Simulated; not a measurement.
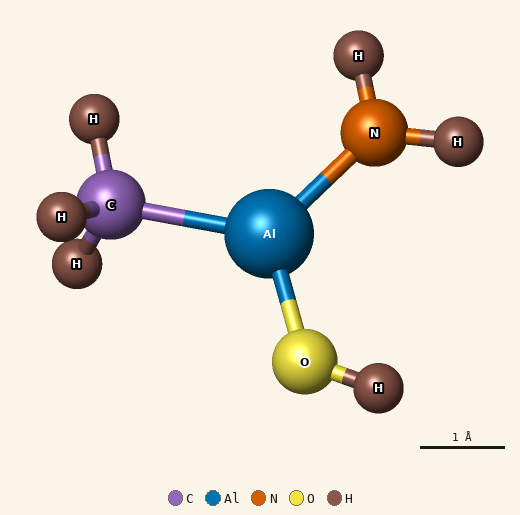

Fig. 1: The structure as given in the input (ball-and-stick view, seen at a tilt). Sticks mark near contacts. Bond lengths as drawn: Al–C 1.94 Å, Al–N 1.78 Å, Al–O 1.71 Å, C–H 1.10 Å, H–N 1.01 Å and H–O 0.96 Å.

**Single-point calculation, with input and output: CH6AlNO**

System: CH6AlNO, SMILES [CH3][Al]([NH2])[OH].
Method: CCSD(T)/def2-SVP, RHF.

The geometry was optimised with PBE0/def2-SVP.

## Input file
```yaml
crystal:
  periodic: [false, false, false]
  atoms:
    - symbol: C
      position_ang: [-1.258701, 1.060217, -0.079113]
    - symbol: Al
      position_ang: [0.357839, -0.018823, -0.145908]
    - symbol: N
      position_ang: [0.495425, -1.568174, 0.711613]
    - symbol: O
      position_ang: [1.668301, 0.575257, -1.068016]
    - symbol: H
      position_ang: [-1.631058, 1.265997, -1.096068]
    - symbol: H
      position_ang: [-1.053397, 2.038679, 0.385779]
    - symbol: H
      position_ang: [-2.073858, 0.584595, 0.488342]
    - symbol: H
      position_ang: [-0.246371, -1.971233, 1.273161]
    - symbol: H
      position_ang: [1.301771, -2.181771, 0.727499]
    - symbol: H
      position_ang: [2.523047, 0.163956, -1.194188]
basis:
  gaussian:
    orbitals: def2-SVP
magnetization:
  spin_polarized: false
  initial_magnetization: 0
correlation:
  method: ccsd_t
  frozen_orbitals: {Al: 5, C: 1, H: 0, "N": 1, O: 1}
scf:
  omitted_lower_state_checks: [cluster_reference, increment]
```

Launch command:
```bash
dft run in.yaml --threads 1 --pin off --max-ram 3480MiB --events-out events.jsonl --progress --plain --runs-dir runs
```

## The program's output
```
Functional definition: HF
  name "HF"
  exchange = exact_x
  correlation = 0
these checks for a lower state are left out or cut short: cluster_reference, increment
890 factors; integrals over basis functions are off by at most 1.4e-3 eV
mean field evaluation 1: about -11219.5286 eV, gradient 4.9e1 eV
mean field evaluation 2: about -11219.5341 eV, gradient 4.9e1 eV
mean field evaluation 4: about -11224.3318 eV, gradient 3.0e0 eV
mean field evaluation 8: about -11224.3657 eV, gradient 2.4e-4 eV
mean field -11224.36570660 eV, -412.4878315692 hartree, gradient 2.7e-6 eV, S^2 0.000000; 0 other end points of the search recorded, 0 dependent functions left out
8 core orbitals not correlated: weight in the atoms' cores, before any rotation towards them, 1.000 or more for the frozen orbitals, at most 0.000 for the correlated occupied ones
reference -11224.36570660 eV, -412.4878315692 hartree; 12, 12 occupied and 70, 70 virtual orbitals, 890 factors
second order -15.51411393 eV of doubles, -0.00000000 eV of singles
cycle   1  -16.06731666 eV  change   -5.5e-1 eV  update   8.4e-2
cycle   2  -16.42208237 eV  change   -3.5e-1 eV  update   2.5e-2
cycle   3  -16.51903867 eV  change   -9.7e-2 eV  update   1.4e-2
cycle   4  -16.51727361 eV  change    1.8e-3 eV  update   3.4e-3
cycle   5  -16.51554091 eV  change    1.7e-3 eV  update   1.3e-3
cycle   6  -16.51551269 eV  change    2.8e-5 eV  update   4.4e-4
cycle   7  -16.51532865 eV  change    1.8e-4 eV  update   1.3e-4
cycle   8  -16.51530487 eV  change    2.4e-5 eV  update   4.1e-5
cycle   9  -16.51530592 eV  change   -1.0e-6 eV  update   1.6e-5
perturbative correction -0.38250107 eV, -0.0140566549 hartree
Total energy: -11241.26351359 eV, -413.1088145223 hartree
Checks for a lower state left out: cluster_reference, increment
```

## Results in brief

| quantity | value |
| --- | --- |
| outcome | converged |
| total energy | −413.108815 hartree |
| SCF energy | −412.487832 hartree |
| MP2 energy | −413.057965 hartree |
| CCSD energy | −413.094758 hartree |
| correlation energy | −0.620983 hartree |
| (T) correction | −0.014057 hartree |
| basis functions | 90 |
| T1 diagnostic | 0.012 |
| SCF solution under orbital rotations | stable |
| hardware | 1 thread of Arm Neoverse V2, 128 GiB of memory available, shared host |
| wall time | 7.5 s |
| peak memory | 0.31 GiB |
